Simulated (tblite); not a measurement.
Geometry relaxation, with input and output: C3H14B2Si3 (part 1 of 3)

- system: C3H14B2Si3
- method: GFN2-xTB geometry optimisation, gas phase (tblite 0.8.0)

It belongs to a series of runs on one base structure; here: H on B replaced by vinyl.

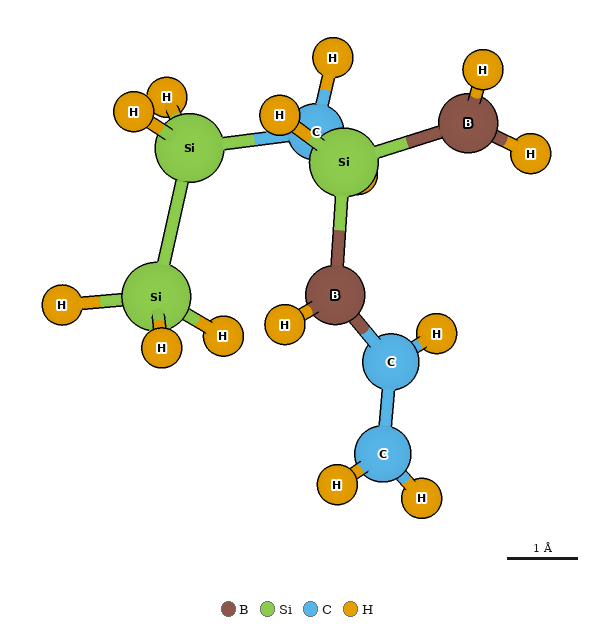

**Figure 1.** The starting structure (ball-and-stick view, seen at a tilt).

**Input**
```
{"job": {"kind": "relax", "xc": "GFN2-xTB", "basis": "xTB"}, "charge": 0, "multiplicity": 1}
B     -1.852200     2.609300    -0.429900
Si    -0.317400     1.475800    -0.683300
B     -0.917600    -0.299600    -1.184400
C     -1.746900    -1.159500    -0.183500
C     -2.116200    -2.416200    -0.463600
C      0.645900     1.403100     0.927200
Si     2.311700     0.579300     0.680000
Si     2.105500    -1.643400     0.612100
H     -2.666700     2.333000     0.385100
H     -1.999600     3.574900    -1.093300
H      0.528800     2.030300    -1.740300
H     -0.607500    -0.741000    -2.233300
H     -2.015400    -0.744000     0.799800
H     -1.857900    -2.868800    -1.428100
H     -2.681200    -2.988600     0.252700
H      0.065900     0.855200     1.709800
H      0.825500     2.444700     1.284500
H      2.947800     1.063300    -0.546200
H      3.167300     0.912700     1.836800
H      3.436000    -2.263800     0.700200
H      1.268500    -2.089000     1.742100
H      1.465300    -2.048100    -0.654500
```

The first line tells a small driver script what to run in tblite; the rest is the geometry in Å.

Hardware: 1 CPU thread, shared host.

Launched with:
```bash
OMP_NUM_THREADS=1 python <driver script> task.json out
```

**The program's output**
```
step      E/eV     max force
  0    -573.70710    1.376
  1    -573.79673    0.447
  2    -573.84267    0.506
  3    -573.87022    0.553
  4    -573.90877    0.415
  5    -573.93563    0.514
  6    -573.95811    0.316
  7    -573.97277    0.280
  8    -573.98267    0.200
  9    -573.99000    0.225
 10    -573.99483    0.147
 11    -573.99768    0.123
 12    -573.99953    0.097
 13    -574.00095    0.104
 14    -574.00224    0.107
 15    -574.00347    0.076
 16    -574.00454    0.084
 17    -574.00536    0.081
 18    -574.00594    0.056
 19    -574.00645    0.060
 20    -574.00697    0.059
 21    -574.00755    0.058
 22    -574.00824    0.068
 23    -574.00907    0.097
 24    -574.01002    0.092
 25    -574.01097    0.094
 26    -574.01183    0.073
 27    -574.01262    0.065
 28    -574.01347    0.068
 29    -574.01445    0.099
 30    -574.01547    0.107
 31    -574.01635    0.071
 32    -574.01704    0.065
 33    -574.01763    0.052
 34    -574.01830    0.076
 35    -574.01918    0.070
 36    -574.02018    0.095
 37    -574.02120    0.096
 38    -574.02229    0.096
 39    -574.02352    0.123
 40    -574.02483    0.103
 41    -574.02590    0.087
 42    -574.02659    0.055
 43    -574.02716    0.060
 44    -574.02782    0.073
 45    -574.02858    0.094
 46    -574.02927    0.091
 47    -574.02988    0.059
 48    -574.03044    0.052
 49    -574.03108    0.046
 50    -574.03140    0.049
 51    -574.03182    0.041
 52    -574.03214    0.046
 53    -574.03254    0.044
 54    -574.03290    0.041
 55    -574.03323    0.038
 56    -574.03352    0.047
 57    -574.03384    0.056
 58    -574.03417    0.049
 59    -574.03450    0.062
 60    -574.03485    0.057
 61    -574.03523    0.076
 62    -574.03577    0.081
 63    -574.03656    0.064
 64    -574.03713    0.064
 65    -574.03762    0.044
 66    -574.03812    0.048
 67    -574.03864    0.068
 68    -574.03921    0.074
 69    -574.03985    0.062
 70    -574.04049    0.062
 71    -574.04098    0.045
 72    -574.04133    0.039
 73    -574.04168    0.062
 74    -574.04218    0.096
 75    -574.04283    0.099
 76    -574.04345    0.061
 77    -574.04383    0.054
 78    -574.04402    0.037
 79    -574.04418    0.036
 80    -574.04431    0.022
 81    -574.04440    0.019
 82    -574.04446    0.015
 83    -574.04452    0.017
 84    -574.04459    0.018
 85    -574.04468    0.025
 86    -574.04477    0.028
 87    -574.04485    0.020
 88    -574.04491    0.023
 89    -574.04499    0.026
 90    -574.04510    0.029
 91    -574.04522    0.030
 92    -574.04533    0.028
 93    -574.04542    0.026
 94    -574.04551    0.022
 95    -574.04562    0.029
 96    -574.04573    0.022
 97    -574.04582    0.024
 98    -574.04591    0.025
 99    -574.04602    0.036
100    -574.04617    0.042
101    -574.04630    0.030
102    -574.04639    0.019
103    -574.04645    0.019
104    -574.04653    0.030
105    -574.04664    0.040
106    -574.04681    0.037
107    -574.04697    0.032
108    -574.04712    0.035
109    -574.04729    0.036
110    -574.04752    0.043
111    -574.04782    0.046
112    -574.04808    0.034
113    -574.04821    0.017
114    -574.04827    0.019
115    -574.04833    0.018
116    -574.04842    0.022
117    -574.04855    0.026
118    -574.04869    0.026
119    -574.04877    0.019
120    -574.04882    0.012
121    -574.04886    0.012
122    -574.04891    0.015
123    -574.04896    0.016
124    -574.04900    0.017
125    -574.04903    0.013
126    -574.04906    0.010
127    -574.04909    0.016
128    -574.04913    0.014
129    -574.04915    0.009
```

**Trajectory as extended XYZ (Å, eV, eV/Å), 22 of the 130 frames kept, from step=0 to step=129**
```
22
Properties=species:S:1:pos:R:3:forces:R:3 step=0 energy=-573.70710
B    -1.8522    2.6093   -0.4299   -0.5780   0.4610   0.1800
Si   -0.3174    1.4758   -0.6833   -0.7380  -0.0660  -0.6310
B    -0.9176   -0.2996   -1.1844    0.0970  -0.4640   0.1230
C    -1.7469   -1.1595   -0.1835    0.2050   0.0950  -0.2860
C    -2.1162   -2.4162   -0.4636    0.1410   0.3460  -0.1350
C     0.6459    1.4031    0.9272    0.2130   0.5450   1.2450
Si    2.3117    0.5793    0.6800    0.6110   0.5410   0.2720
Si    2.1055   -1.6434    0.6121   -0.1990  -0.8810  -0.1400
H    -2.6667    2.3330    0.3851    0.1490   0.2210  -0.2620
H    -1.9996    3.5749   -1.0933   -0.1700  -0.2130   0.2140
H     0.5288    2.0303   -1.7403    0.5160   0.2000  -0.1740
H    -0.6075   -0.7410   -2.2333   -0.2950  -0.1000   0.1130
H    -2.0154   -0.7440    0.7998    0.0230  -0.2610  -0.4390
H    -1.8579   -2.8688   -1.4281   -0.2280   0.1360   0.6040
H    -2.6812   -2.9886    0.2527   -0.0180  -0.3140  -0.1180
H     0.0659    0.8552    1.7098    0.4010   0.5740  -0.5360
H     0.8255    2.4447    1.2845   -0.2920  -0.7260  -0.0380
H     2.9478    1.0633   -0.5462    0.0860   0.2130   0.0390
H     3.1673    0.9127    1.8368    0.0620   0.1970  -0.0960
H     3.4360   -2.2638    0.7002   -0.2070  -0.1460   0.0130
H     1.2685   -2.0890    1.7421    0.1310  -0.1920  -0.1870
H     1.4653   -2.0481   -0.6545    0.0910  -0.1660   0.2410
22
Properties=species:S:1:pos:R:3:forces:R:3 step=6 energy=-573.95811
B    -1.8960    2.6495   -0.4210   -0.0400   0.0000  -0.0640
Si   -0.3535    1.4967   -0.7303    0.2260   0.0320   0.0650
B    -0.8715   -0.3329   -1.1872   -0.1510   0.0300  -0.0760
C    -1.7232   -1.1630   -0.2056   -0.0490  -0.1620   0.0820
C    -2.1263   -2.4107   -0.4497    0.1020  -0.0380  -0.1050
C     0.6757    1.4352    0.9163   -0.0700   0.1400   0.2310
Si    2.3700    0.5961    0.7073   -0.0890   0.1890   0.0440
Si    2.0975   -1.6770    0.6047    0.0120   0.0280   0.0020
H    -2.7003    2.3805    0.3878    0.0190   0.0860  -0.0130
H    -2.0671    3.6013   -1.0776   -0.1180   0.0470   0.0530
H     0.6098    2.0565   -1.7335   -0.0550   0.0070   0.1320
H    -0.6682   -0.7942   -2.2439    0.0130  -0.0670  -0.0660
H    -2.0170   -0.7612    0.7536    0.0120   0.1690   0.1840
H    -1.8837   -2.8787   -1.3827    0.0720  -0.1690  -0.2570
H    -2.6825   -3.0317    0.2320   -0.1020   0.0780   0.1610
H     0.0942    0.9158    1.6854    0.0400  -0.1080  -0.1830
H     0.7848    2.4435    1.3279    0.1110  -0.0280  -0.2330
H     2.9764    1.1234   -0.5277    0.0710   0.0440   0.1500
H     3.2252    0.9790    1.8515    0.0090   0.0500  -0.1110
H     3.4054   -2.3293    0.7034   -0.0440  -0.1400  -0.0080
H     1.2777   -2.1626    1.7208    0.0090  -0.1110  -0.0530
H     1.4622   -2.1166   -0.6416    0.0210  -0.0770   0.0650
22
Properties=species:S:1:pos:R:3:forces:R:3 step=12 energy=-573.99953
B    -1.9059    2.6582   -0.4324    0.0150   0.0030  -0.0040
Si   -0.3504    1.4996   -0.7290    0.0200   0.0170  -0.0240
B    -0.8905   -0.3359   -1.1979    0.0180   0.0700  -0.0230
C    -1.7204   -1.1778   -0.2032    0.0000   0.0260  -0.0260
C    -2.1187   -2.4264   -0.4568   -0.0160   0.0010   0.0070
C     0.6789    1.4522    0.9197   -0.0570  -0.0250  -0.0730
Si    2.3709    0.6152    0.7208   -0.0020  -0.0640  -0.0310
Si    2.1021   -1.6740    0.6074    0.0210   0.0230   0.0190
H    -2.7034    2.4090    0.3876    0.0120  -0.0240   0.0440
H    -2.1117    3.6183   -1.0662   -0.0010   0.0160  -0.0480
H     0.6284    2.0717   -1.7062   -0.0680  -0.0110   0.0680
H    -0.6865   -0.8149   -2.2506   -0.0040   0.0360  -0.0110
H    -2.0085   -0.7546    0.7555    0.0060  -0.0540   0.0190
H    -1.8812   -2.9057   -1.3939    0.0180  -0.0140   0.0190
H    -2.6914   -3.0204    0.2397   -0.0130  -0.0100   0.0270
H     0.0959    0.9068    1.6633    0.0000   0.0530   0.0320
H     0.7969    2.4658    1.3055   -0.0030  -0.0500  -0.0460
H     3.0049    1.1551   -0.4906    0.0500   0.0230   0.0280
H     3.2471    1.0130    1.8378    0.0030   0.0190   0.0220
H     3.3840   -2.3777    0.7020    0.0150  -0.0330  -0.0020
H     1.2827   -2.2074    1.7017   -0.0160  -0.0150   0.0120
H     1.4665   -2.1507   -0.6242    0.0020   0.0150  -0.0100
22
Properties=species:S:1:pos:R:3:forces:R:3 step=18 energy=-574.00594
B    -1.9100    2.6656   -0.4345    0.0050  -0.0060   0.0090
Si   -0.3610    1.5035   -0.7305   -0.0100  -0.0190  -0.0100
B    -0.8990   -0.3264   -1.2048   -0.0150  -0.0250   0.0050
C    -1.7207   -1.1773   -0.2084    0.0100  -0.0210   0.0090
C    -2.1194   -2.4272   -0.4566    0.0100  -0.0110   0.0110
C     0.6741    1.4415    0.9074    0.0050   0.0040  -0.0040
Si    2.3715    0.6104    0.7200    0.0210  -0.0510  -0.0070
Si    2.1081   -1.6807    0.6132    0.0100   0.0080   0.0020
H    -2.6921    2.4093    0.3984   -0.0140   0.0280   0.0230
H    -2.1208    3.6194   -1.0779   -0.0220  -0.0090  -0.0100
H     0.6194    2.0804   -1.6897    0.0160   0.0280  -0.0390
H    -0.6908   -0.8011   -2.2586   -0.0170   0.0260  -0.0120
H    -2.0026   -0.7694    0.7593    0.0020   0.0230  -0.0200
H    -1.8761   -2.9164   -1.3873   -0.0180   0.0020   0.0070
H    -2.6925   -3.0148    0.2470    0.0200  -0.0020  -0.0100
H     0.0928    0.9205    1.6681   -0.0120  -0.0220   0.0170
H     0.8016    2.4570    1.2781    0.0220   0.0510  -0.0090
H     3.0298    1.1681   -0.4713    0.0050  -0.0090   0.0030
H     3.2428    1.0226    1.8377   -0.0270  -0.0070   0.0400
H     3.3836   -2.3987    0.7016    0.0050  -0.0070   0.0080
H     1.2803   -2.2192    1.7002    0.0030   0.0030   0.0080
H     1.4707   -2.1478   -0.6214    0.0000   0.0140  -0.0180
22
Properties=species:S:1:pos:R:3:forces:R:3 step=25 energy=-574.01097
B    -1.9158    2.6665   -0.4291   -0.0170   0.0010  -0.0040
Si   -0.3630    1.5036   -0.7387   -0.0630   0.0350   0.0600
B    -0.9077   -0.3226   -1.2140   -0.0130  -0.0290  -0.0080
C    -1.7129   -1.1843   -0.2118   -0.0320   0.0060  -0.0060
C    -2.1123   -2.4366   -0.4490   -0.0090   0.0200  -0.0230
C     0.6783    1.4393    0.8953    0.0440   0.0030  -0.0210
Si    2.3750    0.5957    0.7265    0.0050   0.0420   0.0290
Si    2.1175   -1.6944    0.6158   -0.0020   0.0270  -0.0010
H    -2.6864    2.4392    0.4253    0.0440  -0.0030   0.0000
H    -2.1485    3.6024   -1.0938    0.0060  -0.0330  -0.0040
H     0.6070    2.1018   -1.6979    0.0040  -0.0080  -0.0250
H    -0.7161   -0.7726   -2.2803   -0.0240  -0.0300  -0.0270
H    -1.9944   -0.7658    0.7511    0.0190  -0.0090   0.0150
H    -1.8829   -2.9278   -1.3820    0.0170  -0.0050   0.0050
H    -2.6820   -3.0243    0.2582    0.0440   0.0340  -0.0030
H     0.0971    0.9346    1.6694    0.0090   0.0370  -0.0310
H     0.8224    2.4627    1.2413   -0.0040  -0.0030   0.0320
H     3.0565    1.1657   -0.4479   -0.0090  -0.0310   0.0240
H     3.2095    1.0170    1.8713   -0.0160  -0.0330   0.0020
H     3.3867   -2.4243    0.7081   -0.0090   0.0050  -0.0060
H     1.2838   -2.2255    1.7022    0.0000  -0.0080  -0.0120
H     1.4781   -2.1309   -0.6300    0.0060  -0.0160   0.0040
22
Properties=species:S:1:pos:R:3:forces:R:3 step=31 energy=-574.01635
B    -1.9276    2.6658   -0.4231    0.0040   0.0030   0.0020
Si   -0.3765    1.5080   -0.7409    0.0550  -0.0180  -0.0410
B    -0.9262   -0.3173   -1.2346   -0.0150   0.0470  -0.0140
C    -1.7138   -1.1827   -0.2235    0.0260   0.0100  -0.0030
C    -2.1042   -2.4392   -0.4501    0.0290  -0.0020   0.0180
C     0.6927    1.4517    0.8740   -0.0240   0.0120   0.0400
Si    2.3796    0.5862    0.7464   -0.0250   0.0480   0.0180
Si    2.1265   -1.6973    0.6175   -0.0290  -0.0620  -0.0050
H    -2.6618    2.4761    0.4696    0.0130  -0.0080   0.0160
H    -2.1862    3.5668   -1.1233   -0.0190  -0.0100  -0.0150
H     0.5789    2.1148   -1.7131   -0.0090  -0.0230  -0.0100
H    -0.7664   -0.7537   -2.3136   -0.0170  -0.0030   0.0190
H    -1.9744   -0.7676    0.7471   -0.0130  -0.0090  -0.0060
H    -1.8813   -2.9425   -1.3780    0.0000   0.0320  -0.0150
H    -2.6480   -3.0240    0.2770   -0.0050  -0.0230   0.0160
H     0.1066    0.9668    1.6560   -0.0150   0.0080   0.0160
H     0.8514    2.4757    1.2143   -0.0160  -0.0030  -0.0110
H     3.0905    1.1463   -0.4098    0.0450   0.0140  -0.0120
H     3.1663    0.9915    1.9276    0.0320  -0.0130   0.0020
H     3.3826   -2.4490    0.7117    0.0120   0.0270  -0.0120
H     1.2884   -2.2376    1.6949   -0.0240  -0.0090  -0.0030
H     1.4925   -2.1197   -0.6359   -0.0040  -0.0170   0.0000
22
Properties=species:S:1:pos:R:3:forces:R:3 step=37 energy=-574.02120
B    -1.9291    2.6622   -0.4204    0.0080   0.0010  -0.0050
Si   -0.3731    1.5116   -0.7482    0.0120  -0.0130  -0.0380
B    -0.9498   -0.3022   -1.2521    0.0270  -0.0270   0.0340
C    -1.7087   -1.1775   -0.2290   -0.0230   0.0090   0.0290
C    -2.0848   -2.4401   -0.4450   -0.0240   0.0080  -0.0210
C     0.6943    1.4658    0.8707    0.0070  -0.0060  -0.0190
Si    2.3779    0.5878    0.7647    0.0090  -0.0940  -0.0160
Si    2.1190   -1.7059    0.6173   -0.0060   0.0420  -0.0060
H    -2.6277    2.4973    0.5063    0.0220   0.0030  -0.0110
H    -2.2249    3.5284   -1.1502   -0.0240  -0.0190   0.0060
H     0.5648    2.1115   -1.7405    0.0190  -0.0120   0.0200
H    -0.8158   -0.7433   -2.3325   -0.0110   0.0480  -0.0010
H    -1.9639   -0.7698    0.7446    0.0090   0.0370   0.0400
H    -1.8783   -2.9336   -1.3813    0.0140  -0.0180  -0.0080
H    -2.6126   -3.0293    0.2916    0.0340  -0.0160  -0.0120
H     0.1003    0.9962    1.6566    0.0030   0.0060  -0.0020
H     0.8582    2.4934    1.1972   -0.0120   0.0030  -0.0060
H     3.1327    1.1349   -0.3765   -0.0300   0.0070   0.0570
H     3.1543    0.9617    1.9662   -0.0040   0.0020  -0.0330
H     3.3852   -2.4462    0.7065   -0.0370   0.0390   0.0040
H     1.2744   -2.2554    1.6876    0.0110   0.0000  -0.0320
H     1.4974   -2.1282   -0.6438   -0.0030  -0.0010   0.0210
22
Properties=species:S:1:pos:R:3:forces:R:3 step=43 energy=-574.02716
B    -1.9275    2.6537   -0.4208    0.0030  -0.0190  -0.0180
Si   -0.3656    1.5122   -0.7666   -0.0240   0.0270   0.0360
B    -0.9774   -0.2870   -1.2650   -0.0190  -0.0020   0.0100
C    -1.7079   -1.1688   -0.2282   -0.0010  -0.0090   0.0060
C    -2.0617   -2.4392   -0.4403    0.0100  -0.0050   0.0120
C     0.7022    1.4805    0.8523   -0.0060   0.0020  -0.0190
Si    2.3693    0.5681    0.7937    0.0130   0.0100  -0.0060
Si    2.1043   -1.7144    0.6131   -0.0030   0.0280  -0.0090
H    -2.5591    2.5417    0.5597    0.0200  -0.0110   0.0020
H    -2.3039    3.4520   -1.1887   -0.0030  -0.0050  -0.0160
H     0.5535    2.1088   -1.7744    0.0520  -0.0010   0.0150
H    -0.9031   -0.6938   -2.3637   -0.0070   0.0050  -0.0030
H    -1.9405   -0.7609    0.7525    0.0040  -0.0280   0.0040
H    -1.8693   -2.9270   -1.3837    0.0150   0.0220   0.0140
H    -2.5427   -3.0502    0.3104    0.0030   0.0060  -0.0050
H     0.0968    1.0466    1.6501   -0.0130  -0.0190  -0.0150
H     0.8754    2.5146    1.1512    0.0410   0.0080   0.0000
H     3.1890    1.1215   -0.2945   -0.0330   0.0210  -0.0300
H     3.1205    0.9142    2.0166   -0.0110   0.0070   0.0350
H     3.3777   -2.4339    0.7046    0.0200  -0.0110   0.0140
H     1.2574   -2.2844    1.6651   -0.0250  -0.0200   0.0230
H     1.5022   -2.1349   -0.6535   -0.0350  -0.0060  -0.0480
22
Properties=species:S:1:pos:R:3:forces:R:3 step=49 energy=-574.03108
B    -1.9263    2.6451   -0.4302    0.0020   0.0250   0.0050
Si   -0.3586    1.5188   -0.7726    0.0330  -0.0280   0.0060
B    -0.9943   -0.2757   -1.2637   -0.0140   0.0140  -0.0050
C    -1.7073   -1.1649   -0.2205    0.0220   0.0000   0.0020
C    -2.0458   -2.4389   -0.4343    0.0140   0.0070  -0.0030
C     0.7071    1.4884    0.8445    0.0070  -0.0100   0.0120
Si    2.3671    0.5617    0.8051   -0.0200   0.0410   0.0060
Si    2.0875   -1.7163    0.6035   -0.0060  -0.0390   0.0000
H    -2.5156    2.5527    0.5783   -0.0100   0.0020  -0.0160
H    -2.3424    3.4103   -1.2115   -0.0090  -0.0170  -0.0080
H     0.5763    2.0985   -1.7756    0.0200   0.0070  -0.0020
H    -0.9474   -0.6663   -2.3708   -0.0150  -0.0030   0.0250
H    -1.9300   -0.7663    0.7659    0.0000  -0.0080   0.0040
H    -1.8549   -2.9132   -1.3842    0.0030  -0.0140   0.0020
H    -2.5088   -3.0627    0.3168    0.0060   0.0070  -0.0030
H     0.0904    1.0626    1.6386    0.0160   0.0270   0.0070
H     0.8964    2.5231    1.1351   -0.0070  -0.0290   0.0180
H     3.1920    1.1286   -0.2721   -0.0060   0.0060  -0.0190
H     3.1013    0.8947    2.0451   -0.0240  -0.0040  -0.0140
H     3.3716   -2.4194    0.7083   -0.0200  -0.0170  -0.0120
H     1.2422   -2.3017    1.6531    0.0010   0.0120  -0.0220
H     1.4892   -2.1396   -0.6686    0.0090   0.0200   0.0190
22
Properties=species:S:1:pos:R:3:forces:R:3 step=55 energy=-574.03323
B    -1.9186    2.6451   -0.4361   -0.0210  -0.0080  -0.0140
Si   -0.3456    1.5220   -0.7754   -0.0150   0.0310  -0.0160
B    -1.0103   -0.2626   -1.2617    0.0340  -0.0020   0.0000
C    -1.6990   -1.1627   -0.2137   -0.0150   0.0040  -0.0040
C    -2.0277   -2.4386   -0.4316   -0.0050  -0.0040   0.0030
C     0.7107    1.4920    0.8434   -0.0080   0.0160   0.0270
Si    2.3628    0.5587    0.8092    0.0000  -0.0120   0.0020
Si    2.0788   -1.7185    0.5988   -0.0020  -0.0170  -0.0050
H    -2.4908    2.5654    0.5840    0.0030   0.0120  -0.0190
H    -2.3744    3.3709   -1.2335    0.0180  -0.0150  -0.0020
H     0.5991    2.0948   -1.7765   -0.0160  -0.0120   0.0160
H    -0.9895   -0.6485   -2.3701   -0.0140   0.0090  -0.0100
H    -1.9200   -0.7731    0.7764    0.0130   0.0040   0.0110
H    -1.8425   -2.9111   -1.3834    0.0140   0.0050  -0.0050
H    -2.4804   -3.0671    0.3208    0.0060  -0.0140   0.0180
H     0.0899    1.0822    1.6411   -0.0060  -0.0230   0.0180
H     0.9096    2.5245    1.1315   -0.0010   0.0250   0.0020
H     3.1909    1.1342   -0.2619    0.0030  -0.0060   0.0030
H     3.0755    0.8801    2.0625    0.0190   0.0070  -0.0030
H     3.3601   -2.4250    0.7041   -0.0060  -0.0230  -0.0100
H     1.2275   -2.3103    1.6384   -0.0060   0.0120  -0.0030
H     1.4836   -2.1329   -0.6762    0.0030   0.0120  -0.0070
```

Cost: the GFN2-xTB geometry optimisation behind this (22 atoms in its input) took 2.6 s on one thread of Arm Neoverse N1, with a peak memory of 0.18 GiB. The machine was shared with other jobs.
